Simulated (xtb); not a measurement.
# doublet C3H7AlS+ at 3 levels

Aim: a comparison of 3 runs (GFN2-xTB, GFN0-xTB, GFN1-xTB) of doublet C3H7AlS+. 

The results are computed with xtb 6.7.1.

10 further runs of the same task are left out: 10 set aside as unsound or not needed.

### Step 1. The system as given

The species is C3H7AlS+ (12 atoms), meant as a doublet with charge +1. As SMILES of the parent species, `C=[CH][AlH][S]C`. The shape comes from GFN2-xTB, which is rough for such elements, and wasn't checked as a minimum. This is one conformer, not always the lowest. That shape belongs to the parent species and isn't relaxed for this state.

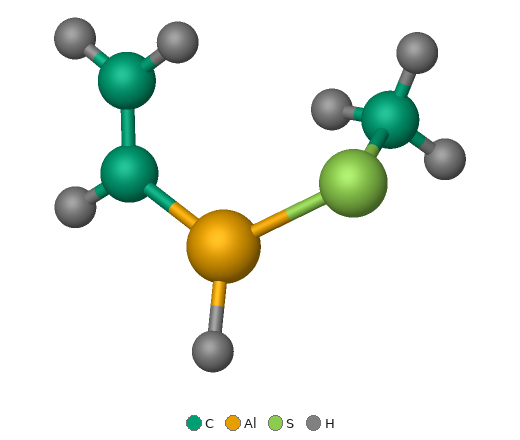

Viewed from a chosen angle; carbon teal, aluminium amber, sulfur green, hydrogen grey.

### Step 2. Energy and forces at GFN2-xTB (run 1)

xtb.inp

```
$chrg 1
$spin 1
$end
```

struc.xyz

```xyz
12

C     -1.93329000     0.10630000     0.41597000
C     -1.16827000    -0.79276000     1.04023000
Al     0.76019000    -0.46552000     1.35015000
S      1.89071000     1.01927000     0.17880000
C      1.33496000     0.56976000    -1.52214000
H     -2.99717000    -0.01974000     0.25710000
H     -1.51621000     1.02909000     0.02932000
H     -1.66338000    -1.69217000     1.40980000
H      1.58090000    -1.24262000     2.39502000
H      1.18307000     1.49797000    -2.06295000
H      2.11956000    -0.00892000    -1.99927000
H      0.40893000    -0.00065000    -1.49203000
```

On the command line:

```sh
$ xtb --grad -I xtb.inp -- struc.xyz > struc.out
```

Standard output:

```text
* xtb version 6.7.1
[...]
          :  # basis functions                  39          :
[...]
          :  # electrons                        27          :
[...]
          :  Hamiltonian                  GFN2-xTB          :
[...]
          :  net charge                          1          :
          :  unpaired electrons                  1          :
[...]
   *** convergence criteria satisfied after 23 iterations ***
[...]
         ::                     SUMMARY                     ::
         :::::::::::::::::::::::::::::::::::::::::::::::::::::
         :: total energy             -13.789340844859 Eh    ::
         :: gradient norm              0.037846780061 Eh/a0 ::
         :: HOMO-LUMO gap              3.780566335640 eV    ::
         ::.................................................::
         :: SCC energy               -13.974340745648 Eh    ::
         :: -> isotropic ES            0.109153581101 Eh    ::
         :: -> anisotropic ES         -0.011710414318 Eh    ::
         :: -> anisotropic XC          0.004407694715 Eh    ::
         :: -> dispersion             -0.006409064989 Eh    ::
         :: repulsion energy           0.184999900789 Eh    ::
         :: add. restraining           0.000000000000 Eh    ::
         :: total charge               1.000000000000 e     ::
         :::::::::::::::::::::::::::::::::::::::::::::::::::::
[...]
        14        1.3140           -0.5777395             -15.7211 (HOMO)
        15                         -0.4388063             -11.9405 (LUMO)
[...]
     #   Z          covCN         q      C6AA      α(0)
     1   6 C        2.869    -0.043    29.075     8.839
     2   6 C        2.743    -0.091    30.270     9.008
     3  13 Al       2.603     0.437    92.644    19.675
     4  16 S        1.806     0.063   138.497    19.808
     5   6 C        3.746    -0.097    22.419     6.754
     6   1 H        0.925     0.144     1.435     1.873
     7   1 H        0.925     0.122     1.594     1.974
     8   1 H        0.924     0.142     1.450     1.883
     9   1 H        0.883    -0.036     3.781     3.044
    10   1 H        0.925     0.132     1.523     1.930
    11   1 H        0.925     0.123     1.592     1.973
    12   1 H        0.925     0.106     1.734     2.059
[...]
     #   Z sym  total        # sym  WBO       # sym  WBO       # sym  WBO
 ---------------------------------------------------------------------------
     1   6 C    3.946 --     2 C    1.930     7 H    0.912     6 H    0.900
                             3 Al   0.179
     2   6 C    3.774 --     1 C    1.930     8 H    0.877     3 Al   0.853
     3  13 Al   3.126 --     4 S    1.015     2 C    0.853     9 H    0.850
                             1 C    0.179
     4  16 S    2.167 --     3 Al   1.015     5 C    0.964
     5   6 C    3.927 --     4 S    0.964    10 H    0.955    11 H    0.952
                            12 H    0.943
     6   1 H    0.944 --     1 C    0.900
     7   1 H    0.970 --     1 C    0.912
     8   1 H    0.954 --     2 C    0.877
     9   1 H    0.957 --     3 Al   0.850
    10   1 H    0.973 --     5 C    0.955
[...]
molecular dipole:
                 x           y           z       tot (Debye)
 q only:        0.118      -0.005       0.218
   full:       -0.015      -0.136       0.270       0.770
molecular quadrupole (traceless):
[...]
          | TOTAL ENERGY              -13.789340844859 Eh   |
          | GRADIENT NORM               0.037846780061 Eh/α |
          | HOMO-LUMO GAP               3.780566335640 eV   |
           -------------------------------------------------
[...]
```

Standard error:

```text
normal termination of xtb
```

Run time: 0.03 s. Hardware: 1 thread of AMD EPYC 9R45 (Zen 5), shared host.

### Step 3. Energy and forces at GFN0-xTB (run 2)

detailed.inp

```
$chrg 1
$spin 1
$end
```

geom.xyz

```xyz
12

C     -1.933290     0.106300     0.415970
C     -1.168270    -0.792760     1.040230
Al     0.760190    -0.465520     1.350150
S      1.890710     1.019270     0.178800
C      1.334960     0.569760    -1.522140
H     -2.997170    -0.019740     0.257100
H     -1.516210     1.029090     0.029320
H     -1.663380    -1.692170     1.409800
H      1.580900    -1.242620     2.395020
H      1.183070     1.497970    -2.062950
H      2.119560    -0.008920    -1.999270
H      0.408930    -0.000650    -1.492030
```

On the command line:

```sh
$ xtb geom.xyz --gfn 0 -I detailed.inp --grad > out.txt 2> xtb.err
```

Standard output, cut to the lines that bear on the results:

```text
* xtb version 6.7.1
[...]
          :  # basis functions                  46          :
[...]
          :  # electrons                        27          :
[...]
 Zeroth order Hamiltonian       ...        0 min,  0.000 sec ( 13.235%)
[...]
         ::                     SUMMARY                     ::
         :::::::::::::::::::::::::::::::::::::::::::::::::::::
         :: total energy             -13.061765621535 Eh    ::
         :: gradient norm              0.031623465858 Eh/a0 ::
         :: HOMO-LUMO gap              3.589933576951 eV    ::
         ::.................................................::
         :: H0 energy                -14.549121026856 Eh    ::
         :: repulsion energy           0.189953047506 Eh    ::
         :: electrostat energy         1.300292778137 Eh    ::
         :: -> Gsolv                   0.000000000000 Eh    ::
         ::    -> Gsasa                0.000000000000 Eh    ::
         ::    -> Gshift               0.000000000000 Eh    ::
         :: dispersion energy         -0.002890420322 Eh    ::
         :: short-range corr.          0.000000000000 Eh    ::
         :: add. restraining           0.000000000000 Eh    ::
         :: total charge               1.000000000000 e     ::
         :::::::::::::::::::::::::::::::::::::::::::::::::::::
[...]
        14        1.0099           -0.4130412             -11.2394 (HOMO)
        15                         -0.2811136              -7.6495 (LUMO)
[...]
          | TOTAL ENERGY              -13.061765621535 Eh   |
          | GRADIENT NORM               0.031623465858 Eh/α |
          | HOMO-LUMO GAP               3.589933576951 eV   |
           -------------------------------------------------
[...]
```

Standard error:

```text
normal termination of xtb
```

Wall time 0.029 s (1 thread of AMD EPYC 9R45 (Zen 5), shared host).

### Step 4. Energy and gradient at GFN1-xTB (run 3)

.CHRG

```
1
```

.UHF

```
1
```

mol.coord

```
$coord
     -3.653388619478      0.200877887048      0.786069376061  c
     -2.207710339617     -1.498099282558      1.965749806619  c
      1.436550902679     -0.879705305536      2.551413727163  al
      3.572924081091      1.926141147047      0.337883031083  s
      2.522708787330      1.076690356767     -2.876427723338  c
     -5.663830448945     -0.037303193700      0.485848586641  h
     -2.865221647419      1.944698257591      0.055406769974  h
     -3.143332641180     -3.197737856308      2.664135890497  h
      2.987468030421     -2.348211476982      4.525931863001  h
      2.235678286261      2.830753042906     -3.898410508797  h
      4.005387904712     -0.016856357032     -3.778072749181  h
      0.772765704143     -0.001228321981     -2.819528069725  h
$end
```

On the command line:

```sh
$ xtb mol.coord --grad --gfn 1 > run.log
```

Standard output:

```text
* xtb version 6.7.1
[...]
          :  # basis functions                  46          :
[...]
          :  # electrons                        27          :
[...]
          :  Hamiltonian                  GFN1-xTB          :
[...]
          :  net charge                          1          :
          :  unpaired electrons                  1          :
[...]
   *** convergence criteria satisfied after 15 iterations ***
[...]
         ::                     SUMMARY                     ::
         :::::::::::::::::::::::::::::::::::::::::::::::::::::
         :: total energy             -14.567276626371 Eh    ::
         :: gradient norm              0.040194687766 Eh/a0 ::
         :: HOMO-LUMO gap              4.277232822403 eV    ::
         ::.................................................::
         :: SCC energy               -14.736516343672 Eh    ::
         :: -> electrostatic           0.097771371652 Eh    ::
         :: repulsion energy           0.173777244258 Eh    ::
         :: dispersion energy         -0.004537526957 Eh    ::
         :: halogen bond corr.         0.000000000000 Eh    ::
         :: add. restraining           0.000000000000 Eh    ::
         :: total charge               1.000000000000 e     ::
         :::::::::::::::::::::::::::::::::::::::::::::::::::::
[...]
        14        1.0064           -0.6123589             -16.6631 (HOMO)
        15                         -0.4551735             -12.3859 (LUMO)
[...]
     #   Z sym  total        # sym  WBO       # sym  WBO       # sym  WBO
 ---------------------------------------------------------------------------
     1   6 c    3.984 --     2 c    1.958     7 h    0.936     6 h    0.918
                             3 al   0.124
     2   6 c    3.916 --     1 c    1.958     8 h    0.902     3 al   0.784
                             4 s    0.184
     3  13 al   2.943 --     4 s    1.060     2 c    0.784     9 h    0.767
                             1 c    0.124
     4  16 s    2.481 --     3 al   1.060     5 c    0.966     2 c    0.184
                             9 h    0.149
     5   6 c    3.955 --    10 h    0.967     4 s    0.966    12 h    0.965
                            11 h    0.948
     6   1 h    0.986 --     1 c    0.918
     7   1 h    0.998 --     1 c    0.936
     8   1 h    0.986 --     2 c    0.902
[...]
          | TOTAL ENERGY              -14.567276626371 Eh   |
          | GRADIENT NORM               0.040194687766 Eh/α |
          | HOMO-LUMO GAP               4.277232822403 eV   |
           -------------------------------------------------
[...]
```

Standard error:

```text
normal termination of xtb
```

It took 0.033 s on 1 thread of AMD EPYC 9R45 (Zen 5), shared host.

### Step 5. The series

| run | level | energy (Eh) | HOMO energy (eV) | LUMO energy (eV) | dispersion energy (kJ/mol) | wall time |
| --- | --- | --- | --- | --- | --- | --- |
| 1 | GFN2-xTB | -13.789341 | -15.72 | -11.94 | -16.83 | 0.03 s |
| 2 | GFN0-xTB | -13.061766 | -11.24 | -7.65 | -7.59 | 0.029 s |
| 3 | GFN1-xTB | -14.567277 | -16.66 | -12.39 | -11.91 | 0.033 s |

### Step 6. Summary of results

| quantity | value |
| --- | --- |
| run 3: total energy | -14.56728 Eh |
| run 3: HOMO energy (partly filled) | -16.66 eV |
| run 3: LUMO energy | -12.39 eV |
| run 3: dispersion energy | -11.91 kJ/mol |
| run 3: largest force on an atom | 1.239 eV/Å |

**Reading.** Force-field and semi-empirical energies have zeros of their own, so their totals don't compare. All runs together took 0.092 s, the longest 0.033 s.
